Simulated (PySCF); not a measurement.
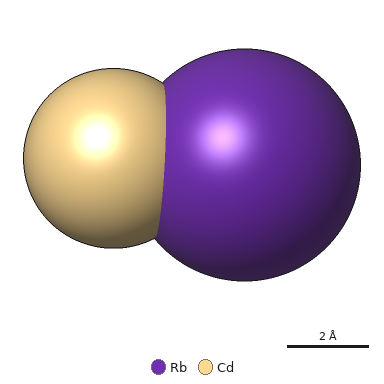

A diatomic species, drawn at its CCSD(T)/STO-3G bond length. Charge +1, singlet. Program: PySCF 2.14.0; non-relativistic.

Give the equilibrium distance, the harmonic wavenumber and the dissociation energy to ground-configuration atoms with B2PLYP/STO-3G; B3LYP/STO-3G; CCSD(T)/STO-3G; HF/STO-3G; MP2/STO-3G; PBE/STO-3G; SCS-MP2/STO-3G; TPSSh/STO-3G; r2SCAN/STO-3G.

The species is CdRb⁺.

```tsv
level	r_e (Å)	ω_e (cm⁻¹)	D_e (eV)
B2PLYP/STO-3G	3.196	131	1.00
B3LYP/STO-3G	3.146	135	1.16
CCSD(T)/STO-3G	3.264	125	0.74
HF/STO-3G	3.286	130	0.85
MP2/STO-3G	3.266	129	0.82
PBE/STO-3G	3.117	140	1.35
SCS-MP2/STO-3G	3.269	128	0.80
TPSSh/STO-3G	3.152	138	1.23
r2SCAN/STO-3G	3.169	136	1.34
```
